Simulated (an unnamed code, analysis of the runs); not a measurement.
# A homologous series of junctions, from (CH2)2 chain with isocyanide ends, between Au (111) faces with adatoms, part 3 of 5

Aim: the decay constant of the conductance with molecular length.

unnamed code; DFT PBE, plane waves, PAW; relaxation of a junction, electrodes held but for their tips (the session's first sound run).

So far, conductance of the junction (G₀): step 3 (transmission between the leads, 84 atoms, molecule alkane …) 0.00110.

**5. Relaxing the junction, 90 atoms, molecule alkane C4, isocyanide ends, units 4**

This step: DFT PBE, plane waves, PAW; relaxation of a junction, electrodes held but for their tips (unnamed code).

System of this step: (CH2)4 chain with isocyanide ends, between Au (111) faces with adatoms. The cell holds 90 atoms: 74 Au, 6 C, 2 N and 8 H. Its edges and angles: a = 8.825 Å, b = 8.825 Å, c = 33.494 Å, α = 90.0°, β = 90.0°, γ = 60.0°. Electrodes: Au (111) 3x3 face with an adatom; the apex atoms were set 12.214 Å apart; the free molecule is [C-]#[N+]CCCC[N+]#[C-]. Regions: lower lead, 37 atoms (37 Au); bridge, 16 atoms (6 C, 2 N and 8 H); upper lead, 37 atoms (37 Au). The structure is stacked along c, and the current runs across the ab planes.

The bridge and the electrodes' tips relax, while 72 atoms stay at the lead's spacing, so that the ends still repeat as a lead.

Input file input.yaml:

```yaml
crystal:
  lattice:
    - [8.8246926292, 0.0, 0.0]
    - [4.4123463146, 7.6424079975, 0.0]
    - [0.0, 0.0, 33.4942265379]
  atoms:
    - { symbol: Au, position: [0.722222222, 0.722222222, 0.0] }
    - { symbol: Au, position: [0.722222222, 0.055555556, 0.0] }
    - { symbol: Au, position: [0.722222222, 0.388888889, 0.0] }
    - { symbol: Au, position: [0.055555556, 0.722222222, 0.0] }
    - { symbol: Au, position: [0.055555556, 0.055555556, 0.0] }
    - { symbol: Au, position: [0.055555556, 0.388888889, 0.0] }
    - { symbol: Au, position: [0.388888889, 0.722222222, 0.0] }
    - { symbol: Au, position: [0.388888889, 0.055555556, 0.0] }
    - { symbol: Au, position: [0.388888889, 0.388888889, 0.0] }
    - { symbol: Au, position: [0.833333333, 0.833333333, 0.071707198] }
    - { symbol: Au, position: [0.833333333, 0.166666667, 0.071707198] }
    - { symbol: Au, position: [0.833333333, 0.5, 0.071707198] }
    - { symbol: Au, position: [0.166666667, 0.833333333, 0.071707198] }
    - { symbol: Au, position: [0.166666667, 0.166666667, 0.071707198] }
    - { symbol: Au, position: [0.166666667, 0.5, 0.071707198] }
    - { symbol: Au, position: [0.5, 0.833333333, 0.071707198] }
    - { symbol: Au, position: [0.5, 0.166666667, 0.071707198] }
    - { symbol: Au, position: [0.5, 0.5, 0.071707198] }
    - { symbol: Au, position: [0.944444444, 0.944444444, 0.143414395] }
    - { symbol: Au, position: [0.944444444, 0.277777778, 0.143414395] }
    - { symbol: Au, position: [0.944444444, 0.611111111, 0.143414395] }
    - { symbol: Au, position: [0.277777778, 0.944444444, 0.143414395] }
    - { symbol: Au, position: [0.277777778, 0.277777778, 0.143414395] }
    - { symbol: Au, position: [0.277777778, 0.611111111, 0.143414395] }
    - { symbol: Au, position: [0.611111111, 0.944444444, 0.143414395] }
    - { symbol: Au, position: [0.611111111, 0.277777778, 0.143414395] }
    - { symbol: Au, position: [0.611111111, 0.611111111, 0.143414395] }
    - { symbol: Au, position: [0.055555556, 0.055555556, 0.215121593] }
    - { symbol: Au, position: [0.055555556, 0.388888889, 0.215121593] }
    - { symbol: Au, position: [0.055555556, 0.722222222, 0.215121593] }
    - { symbol: Au, position: [0.388888889, 0.055555556, 0.215121593] }
    - { symbol: Au, position: [0.388888889, 0.388888889, 0.215121593] }
    - { symbol: Au, position: [0.388888889, 0.722222222, 0.215121593] }
    - { symbol: Au, position: [0.722222222, 0.055555556, 0.215121593] }
    - { symbol: Au, position: [0.722222222, 0.388888889, 0.215121593] }
    - { symbol: Au, position: [0.722222222, 0.722222222, 0.215121593] }
    - { symbol: Au, position: [0.5, 0.5, 0.281809286] }
    - { symbol: C, position: [0.445727594, 0.50000007, 0.340865556] }
    - { symbol: "N", position: [0.414489723, 0.50000011, 0.374856902] }
    - { symbol: C, position: [0.375616688, 0.500000154, 0.41636048] }
    - { symbol: C, position: [0.518792785, 0.500000053, 0.441894525] }
    - { symbol: C, position: [0.481207332, 0.499999968, 0.486398282] }
    - { symbol: C, position: [0.624383288, 0.500000133, 0.51193233] }
    - { symbol: "N", position: [0.58551027, 0.500000095, 0.553435906] }
    - { symbol: C, position: [0.554272402, 0.50000006, 0.58742725] }
    - { symbol: H, position: [0.364632178, 0.384034503, 0.422667225] }
    - { symbol: H, position: [0.248666614, 0.615965937, 0.422667219] }
    - { symbol: H, position: [0.645204613, 0.384906096, 0.434546358] }
    - { symbol: H, position: [0.530110705, 0.615094, 0.434546381] }
    - { symbol: H, position: [0.469889601, 0.384905916, 0.493746432] }
    - { symbol: H, position: [0.354795417, 0.61509382, 0.493746442] }
    - { symbol: H, position: [0.635367551, 0.615965934, 0.50562559] }
    - { symbol: H, position: [0.75133347, 0.384034498, 0.50562559] }
    - { symbol: Au, position: [0.5, 0.5, 0.646483516] }
    - { symbol: Au, position: [0.277777778, 0.277777778, 0.71317121] }
    - { symbol: Au, position: [0.277777778, 0.611111111, 0.71317121] }
    - { symbol: Au, position: [0.277777778, 0.944444444, 0.71317121] }
    - { symbol: Au, position: [0.611111111, 0.277777778, 0.71317121] }
    - { symbol: Au, position: [0.611111111, 0.611111111, 0.71317121] }
    - { symbol: Au, position: [0.611111111, 0.944444444, 0.71317121] }
    - { symbol: Au, position: [0.944444444, 0.277777778, 0.71317121] }
    - { symbol: Au, position: [0.944444444, 0.611111111, 0.71317121] }
    - { symbol: Au, position: [0.944444444, 0.944444444, 0.71317121] }
    - { symbol: Au, position: [0.388888889, 0.388888889, 0.784878407] }
    - { symbol: Au, position: [0.388888889, 0.722222222, 0.784878407] }
    - { symbol: Au, position: [0.388888889, 0.055555556, 0.784878407] }
    - { symbol: Au, position: [0.722222222, 0.388888889, 0.784878407] }
    - { symbol: Au, position: [0.722222222, 0.722222222, 0.784878407] }
    - { symbol: Au, position: [0.722222222, 0.055555556, 0.784878407] }
    - { symbol: Au, position: [0.055555556, 0.388888889, 0.784878407] }
    - { symbol: Au, position: [0.055555556, 0.722222222, 0.784878407] }
    - { symbol: Au, position: [0.055555556, 0.055555556, 0.784878407] }
    - { symbol: Au, position: [0.5, 0.5, 0.856585605] }
    - { symbol: Au, position: [0.5, 0.833333333, 0.856585605] }
    - { symbol: Au, position: [0.5, 0.166666667, 0.856585605] }
    - { symbol: Au, position: [0.833333333, 0.5, 0.856585605] }
    - { symbol: Au, position: [0.833333333, 0.833333333, 0.856585605] }
    - { symbol: Au, position: [0.833333333, 0.166666667, 0.856585605] }
    - { symbol: Au, position: [0.166666667, 0.5, 0.856585605] }
    - { symbol: Au, position: [0.166666667, 0.833333333, 0.856585605] }
    - { symbol: Au, position: [0.166666667, 0.166666667, 0.856585605] }
    - { symbol: Au, position: [0.611111111, 0.611111111, 0.928292802] }
    - { symbol: Au, position: [0.611111111, 0.944444444, 0.928292802] }
    - { symbol: Au, position: [0.611111111, 0.277777778, 0.928292802] }
    - { symbol: Au, position: [0.944444444, 0.611111111, 0.928292802] }
    - { symbol: Au, position: [0.944444444, 0.944444444, 0.928292802] }
    - { symbol: Au, position: [0.944444444, 0.277777778, 0.928292802] }
    - { symbol: Au, position: [0.277777778, 0.611111111, 0.928292802] }
    - { symbol: Au, position: [0.277777778, 0.944444444, 0.928292802] }
    - { symbol: Au, position: [0.277777778, 0.277777778, 0.928292802] }
kpoints:
  mp_grid: { grid: [2, 2, 1] }
scf:
  occupations: { method: fermi_dirac, width: 0.1 }
hamiltonian:
  xc: pbe
relax:
  constraints:
    - { sites: [0, 1, 2, 3, 4, 5, 6, 7, 8, 9, 10, 11, 12, 13, 14, 15, 16, 17, 18, 19, 20, 21, 22, 23, 24, 25, 26, 27, 28, 29, 30, 31, 32, 33, 34, 35, 54, 55, 56, 57, 58, 59, 60, 61, 62, 63, 64, 65, 66, 67, 68, 69, 70, 71, 72, 73, 74, 75, 76, 77, 78, 79, 80, 81, 82, 83, 84, 85, 86, 87, 88, 89] }
  f_tol: 0.05
  max_steps: 35
```

Command:

```console
$ dft run input.yaml --threads 16 --pin off --max-ram 61440MiB --backend cuda --events-out ev --progress --plain --runs-dir out --max-vram 78GiB
```

Numbers of over 12 decimals in the logs are rounded to 6 here.

The program printed:

```text
[...]
SCF 1 converged in 7 iterations: F = -975441.588826 eV  dr2 = 5.16e-5
[...]
relax step   1: F+E_penalty+E_count = -975441.58882641 eV  Δ(F+E_penalty+E_count) = +0.000e0 eV  max|allowed force component| = 1.156e0 eV/Å  Δτ_max = 0.0000 Å  (7 SCF iters, dr2 threshold 6.25e-5 eV, accepted)
[...]
- { symbol: H, position: [0.621195, 0.615842, 0.509919] }
    - { symbol: H, position: [0.736945, 0.383975, 0.509928] }
    - { symbol: Au, position: [0.496218, 0.501543, 0.647333] }
    - { symbol: Au, position: [0.277777778, 0.277778, 0.713171] }
    - { symbol: Au, position: [0.277778, 0.611111, 0.713171] }
[...]
- { symbol: Au, position: [0.944444444, 0.277778, 0.928293] }
    - { symbol: Au, position: [0.277778, 0.611111, 0.928293] }
    - { symbol: Au, position: [0.277777778, 0.944444, 0.928293] }
    - { symbol: Au, position: [0.277777778, 0.277778, 0.928293] }
[key lines of the parts left out:]
SCF converged after 8 iterations
```

It took 10 s on 1 × NVIDIA GB200 with 16 threads of Arm Neoverse V2, shared host; peak memory 1.9 GiB.

The steps of the relaxation:

| step | energy less that of the first step (eV) | largest force component (eV/Å) |
| --- | --- | --- |
| 1 | 0.0000 | 1.1565 |
| 2 | -0.1028 | 0.5082 |
| 3 | -0.1361 | 0.3190 |
| 4 | 0.0060 | 1.2914 |
| 5 | -0.1499 | 0.0451 |

Relaxation step 4 was tried and not accepted.

The atoms that moved most (Å):

| atom | dx | dy | dz | length |
| --- | --- | --- | --- | --- |
| C45 | -0.237 | 0.001 | 0.068 | 0.247 |
| C38 | 0.237 | -0.001 | -0.068 | 0.247 |
| N44 | -0.219 | 0.001 | 0.066 | 0.228 |
| N39 | 0.219 | -0.001 | -0.066 | 0.228 |
| H53 | -0.127 | 0.000 | 0.144 | 0.192 |
| H47 | 0.127 | 0.000 | -0.144 | 0.192 |
| H46 | 0.126 | 0.001 | -0.144 | 0.191 |
| H52 | -0.126 | -0.001 | 0.144 | 0.191 |

The largest force component on a free atom ends at 0.045 eV/Å, under the limit of 0.05. The apex atoms end 12.27 Å apart, and their nearest bridge atoms lie at 1.96 Å (Au–C) and 1.96 Å (Au–C).

**6. The open system, 90 atoms, molecule alkane C4, isocyanide ends, units 4**

This step: DFT PBE, plane waves, PAW; transmission of a junction between electrodes (unnamed code).

The transmission is computed for this geometry in the same way.

Input file input.yaml:

```yaml
crystal:
  lattice:
    - [8.8246926292, 0.0, 0.0]
    - [4.4123463146, 7.6424079975, 0.0]
    - [0.0, 0.0, 33.4942265379]
  atoms:
    - { symbol: Au, position: [0.722222222, 0.722222222, 8.0e-10] }
    - { symbol: Au, position: [0.722222222, 0.055555556, 8.0e-10] }
    - { symbol: Au, position: [0.722222222, 0.388888889, 8.0e-10] }
    - { symbol: Au, position: [0.055555556, 0.722222222, 8.0e-10] }
    - { symbol: Au, position: [0.055555556, 0.055555556, 8.0e-10] }
    - { symbol: Au, position: [0.055555556, 0.388888889, 8.0e-10] }
    - { symbol: Au, position: [0.388888889, 0.722222222, 8.0e-10] }
    - { symbol: Au, position: [0.388888889, 0.055555556, 8.0e-10] }
    - { symbol: Au, position: [0.388888889, 0.388888889, 8.0e-10] }
    - { symbol: Au, position: [0.833333333, 0.833333333, 0.0717071983] }
    - { symbol: Au, position: [0.833333333, 0.166666667, 0.0717071983] }
    - { symbol: Au, position: [0.833333333, 0.5, 0.0717071983] }
    - { symbol: Au, position: [0.166666667, 0.833333333, 0.0717071983] }
    - { symbol: Au, position: [0.166666667, 0.166666667, 0.0717071983] }
    - { symbol: Au, position: [0.166666667, 0.5, 0.0717071983] }
    - { symbol: Au, position: [0.5, 0.833333333, 0.0717071983] }
    - { symbol: Au, position: [0.5, 0.166666667, 0.0717071983] }
    - { symbol: Au, position: [0.5, 0.5, 0.0717071983] }
    - { symbol: Au, position: [0.944444444, 0.944444444, 0.1434143958] }
    - { symbol: Au, position: [0.944444444, 0.277777778, 0.1434143958] }
    - { symbol: Au, position: [0.944444444, 0.611111111, 0.1434143958] }
    - { symbol: Au, position: [0.277777778, 0.944444444, 0.1434143958] }
    - { symbol: Au, position: [0.277777778, 0.277777778, 0.1434143958] }
    - { symbol: Au, position: [0.277777778, 0.611111111, 0.1434143958] }
    - { symbol: Au, position: [0.611111111, 0.944444444, 0.1434143958] }
    - { symbol: Au, position: [0.611111111, 0.277777778, 0.1434143958] }
    - { symbol: Au, position: [0.611111111, 0.611111111, 0.1434143958] }
    - { symbol: Au, position: [0.055555556, 0.055555556, 0.2151215933] }
    - { symbol: Au, position: [0.055555556, 0.388888889, 0.2151215933] }
    - { symbol: Au, position: [0.055555556, 0.722222222, 0.2151215933] }
    - { symbol: Au, position: [0.388888889, 0.055555556, 0.2151215933] }
    - { symbol: Au, position: [0.388888889, 0.388888889, 0.2151215933] }
    - { symbol: Au, position: [0.388888889, 0.722222222, 0.2151215933] }
    - { symbol: Au, position: [0.722222222, 0.055555556, 0.2151215933] }
    - { symbol: Au, position: [0.722222222, 0.388888889, 0.2151215933] }
    - { symbol: Au, position: [0.722222222, 0.722222222, 0.2151215933] }
    - { symbol: Au, position: [0.5037820986, 0.4984571574, 0.2809601299] }
    - { symbol: C, position: [0.4726885428, 0.4998364119, 0.3388484075] }
    - { symbol: "N", position: [0.4393050283, 0.4999227398, 0.3728780157] }
    - { symbol: C, position: [0.3926375696, 0.5000099931, 0.4133589328] }
    - { symbol: C, position: [0.5270060114, 0.4998931248, 0.4424530016] }
    - { symbol: C, position: [0.4729939886, 0.5001068752, 0.485839802] }
    - { symbol: C, position: [0.6073624304, 0.4999900069, 0.5149338708] }
    - { symbol: "N", position: [0.5606949717, 0.5000772602, 0.5554147879] }
    - { symbol: C, position: [0.5273114572, 0.5001635881, 0.5894443961] }
    - { symbol: H, position: [0.3788046071, 0.3841576652, 0.4183736468] }
    - { symbol: H, position: [0.2630549953, 0.6160248706, 0.4183650829] }
    - { symbol: H, position: [0.6555182149, 0.3841609839, 0.4364724411] }
    - { symbol: H, position: [0.5401604741, 0.6153807422, 0.4364336172] }
    - { symbol: H, position: [0.4598395259, 0.3846192578, 0.4918591864] }
    - { symbol: H, position: [0.3444817851, 0.6158390161, 0.4918203625] }
    - { symbol: H, position: [0.6211953929, 0.6158423348, 0.5099191568] }
    - { symbol: H, position: [0.7369450047, 0.3839751294, 0.5099277207] }
    - { symbol: Au, position: [0.4962179014, 0.5015428426, 0.6473326737] }
    - { symbol: Au, position: [0.277777778, 0.277777778, 0.7131712103] }
    - { symbol: Au, position: [0.277777778, 0.611111111, 0.7131712103] }
    - { symbol: Au, position: [0.277777778, 0.944444444, 0.7131712103] }
    - { symbol: Au, position: [0.611111111, 0.277777778, 0.7131712103] }
    - { symbol: Au, position: [0.611111111, 0.611111111, 0.7131712103] }
    - { symbol: Au, position: [0.611111111, 0.944444444, 0.7131712103] }
    - { symbol: Au, position: [0.944444444, 0.277777778, 0.7131712103] }
    - { symbol: Au, position: [0.944444444, 0.611111111, 0.7131712103] }
    - { symbol: Au, position: [0.944444444, 0.944444444, 0.7131712103] }
    - { symbol: Au, position: [0.388888889, 0.388888889, 0.7848784078] }
    - { symbol: Au, position: [0.388888889, 0.722222222, 0.7848784078] }
    - { symbol: Au, position: [0.388888889, 0.055555556, 0.7848784078] }
    - { symbol: Au, position: [0.722222222, 0.388888889, 0.7848784078] }
    - { symbol: Au, position: [0.722222222, 0.722222222, 0.7848784078] }
    - { symbol: Au, position: [0.722222222, 0.055555556, 0.7848784078] }
    - { symbol: Au, position: [0.055555556, 0.388888889, 0.7848784078] }
    - { symbol: Au, position: [0.055555556, 0.722222222, 0.7848784078] }
    - { symbol: Au, position: [0.055555556, 0.055555556, 0.7848784078] }
    - { symbol: Au, position: [0.5, 0.5, 0.8565856053] }
    - { symbol: Au, position: [0.5, 0.833333333, 0.8565856053] }
    - { symbol: Au, position: [0.5, 0.166666667, 0.8565856053] }
    - { symbol: Au, position: [0.833333333, 0.5, 0.8565856053] }
    - { symbol: Au, position: [0.833333333, 0.833333333, 0.8565856053] }
    - { symbol: Au, position: [0.833333333, 0.166666667, 0.8565856053] }
    - { symbol: Au, position: [0.166666667, 0.5, 0.8565856053] }
    - { symbol: Au, position: [0.166666667, 0.833333333, 0.8565856053] }
    - { symbol: Au, position: [0.166666667, 0.166666667, 0.8565856053] }
    - { symbol: Au, position: [0.611111111, 0.611111111, 0.9282928028] }
    - { symbol: Au, position: [0.611111111, 0.944444444, 0.9282928028] }
    - { symbol: Au, position: [0.611111111, 0.277777778, 0.9282928028] }
    - { symbol: Au, position: [0.944444444, 0.611111111, 0.9282928028] }
    - { symbol: Au, position: [0.944444444, 0.944444444, 0.9282928028] }
    - { symbol: Au, position: [0.944444444, 0.277777778, 0.9282928028] }
    - { symbol: Au, position: [0.277777778, 0.611111111, 0.9282928028] }
    - { symbol: Au, position: [0.277777778, 0.944444444, 0.9282928028] }
    - { symbol: Au, position: [0.277777778, 0.277777778, 0.9282928028] }
kpoints:
  mp_grid: { grid: [4, 4, 1] }
scf:
  occupations: { method: fermi_dirac, width: 0.1 }
hamiltonian:
  xc: pbe
output:
  transmission: { leads: [[81, 0]], e_range: [-0.7, 0.7], de: 0.035, kmesh: [4, 4] }
  dos: { projected: true, e_range: [-5, 4] }
  write_potential: true
  write_density: true
  volumetric_format: npy
```

The program printed:

```text
[...]
Crystal: 90 atoms, lattice volume = 2258.914 Å³
Basis set: ecut = 420 eV, 44169 PW (Γ)
Bands: 869, of which v1, the nominal top of the filled ones, is band 724 counted from 1 (723 counted from 0)
Symmetry: 2 space group operations
[...]
k-points: 10 of 16
[...]
transmission: 520 of 520 steps passed
[...]
SCF converged after 9 iterations
[...]
--- Transmission ---
  basis      : 595 plane waves across, 52 finite elements along
  points     : 10, standing for a mesh of 4 x 4
  on the GPU : 10 of these points
[...]
filled         : 1.0 meV under the level at which it is neutral
    channels       : 7.687500e0 a spin
[...]
junction   : crystal 0 to crystal 0, -0.50 to 30.59 Å
    transmission   : 1.301248e-4 a spin
[...]
resistance     : 6.6209e1 Ω µm² beyond half of each lead's own
```

Elapsed: 3.2 min, on 1 × NVIDIA GB200 with 16 threads; peak memory 19 GiB.

The transmission, one spin by energy, zero at the Fermi level:

| energy (eV) | transmission, one spin |
| --- | --- |
| -0.700 | 4.1e-5 |
| -0.595 | 4.8e-5 |
| -0.490 | 5.9e-5 |
| -0.385 | 7.7e-5 |
| -0.280 | 7.4e-5 |
| -0.175 | 8.9e-5 |
| -0.070 | 1.1e-4 |
| 0.000 | 1.3e-4 |
| 0.070 | 1.5e-4 |
| 0.175 | 2.1e-4 |
| 0.280 | 4.4e-4 |
| 0.385 | 2.6e-4 |
| 0.490 | 3.4e-4 |
| 0.595 | 4.9e-4 |
| 0.700 | 7.1e-4 |

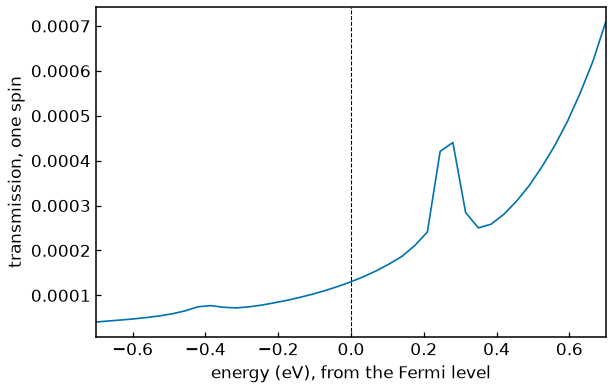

Transmission, one spin against energy.

The conductance is 1.3e-4 G₀. The conductance is 0.12 times that of the last run that gave one. The lead's Hamiltonian steps by 21.6 meV, which the program lets pass, though it counts in the error estimate. The largest term of the program's error estimate is 159 %, from band edges of the leads and from resonances.

**7. Landauer integrals, 90 atoms**

This step: Landauer integrals over the computed T(E), interpolated linearly between its energies (analysis of the runs above).

T(E) held rigid; rough near sharp steps of T(E). Conductance at 300 K against shift of the leads' level:

| shift of the leads' level (eV) | conductance at 300 K (G₀) |
| --- | --- |
| -0.350 | 7.4e-5 |
| -0.300 | 7.5e-5 |
| -0.250 | 7.9e-5 |
| -0.200 | 8.6e-5 |
| -0.150 | 9.4e-5 |
| -0.100 | 1.0e-4 |
| -0.050 | 1.2e-4 |
| 0.000 | 1.3e-4 |
| 0.050 | 1.5e-4 |
| 0.100 | 1.7e-4 |
| 0.150 | 2.0e-4 |
| 0.200 | 2.7e-4 |
| 0.250 | 3.5e-4 |
| 0.300 | 3.4e-4 |
| 0.350 | 2.9e-4 |

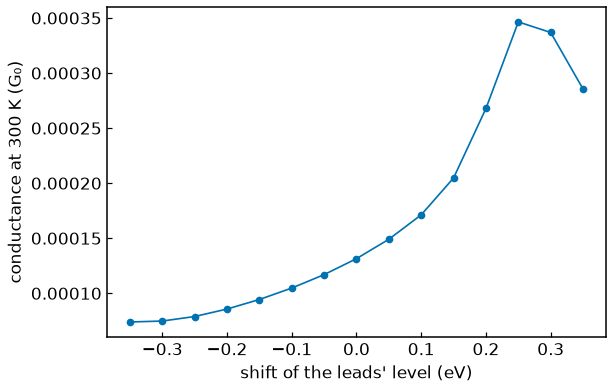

Conductance at 300 K against shift of the leads' level.

The thermopower is -17.9 μV/K. The Lorenz ratio is 1.02, where the Wiedemann-Franz law gives 1. These values rest on a semilocal level alignment and on the mesh across the current. Moving the level by up to 0.1 eV either way gives -24 to -16 μV/K.

(Continued in part 4 of 5.)

[Logs are printed without paths, hosts, clocks, repeated set-up lines and the standing remarks that a program may print on its own settings, such as how far it seeks lower states.]

[Hosts, paths, dates, database ids (printed as entryN), source tags and the programs' standing remarks are cut or masked in the printed files.]
